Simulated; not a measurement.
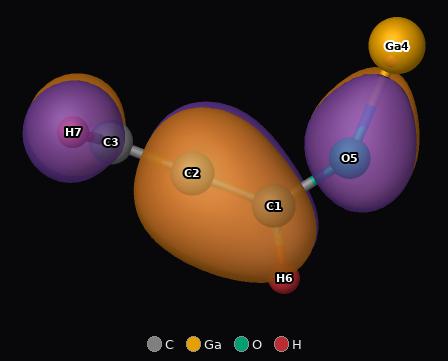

C3H3GaO. The HOMO at ±0.08 Å⁻³ᐟ² (orange and purple are the two phases), seen across its widest extent.

Geometry: B3LYP-D3(BJ)/def2-SVP.

Computed with an electronic-structure code, isolated molecule in a Gaussian basis; Kohn-Sham density functional theory, functional PBE0.

```yaml
atoms:
  - { symbol: C, position_ang: [0.5692, -0.7408, -0.7819] }
  - { symbol: C, position_ang: [1.6848, -1.3837, -1.0731] }
  - { symbol: C, position_ang: [2.7983, -2.0101, -1.3671] }
  - { symbol: Ga, position_ang: [-1.3115, -2.8216, 0.4012] }
  - { symbol: O, position_ang: [-0.5402, -1.2766, -0.2355] }
  - { symbol: H, position_ang: [0.4984, 0.3371, -0.9902] }
  - { symbol: H, position_ang: [3.6221, -2.1001, -0.6458] }
  - { symbol: H, position_ang: [2.9622, -2.4735, -2.3497] }
```

What is the character of this orbital?

Answer. It lies mainly on C2 (about 35 %), C1 (about 25 %), O5 (about 20 %) and C3 (about 5 %). Its energy is −6.25 eV.

Run time: the run behind this (8 atoms in its input) took 9.3 s of wall time on 2 threads of Arm Neoverse V1. Launch command: `dft run input.yaml --threads 2 --pin off --max-ram 4350MiB --events-out events.jsonl --progress --plain --runs-dir runs`. The host was shared with other jobs. The program was a development build.
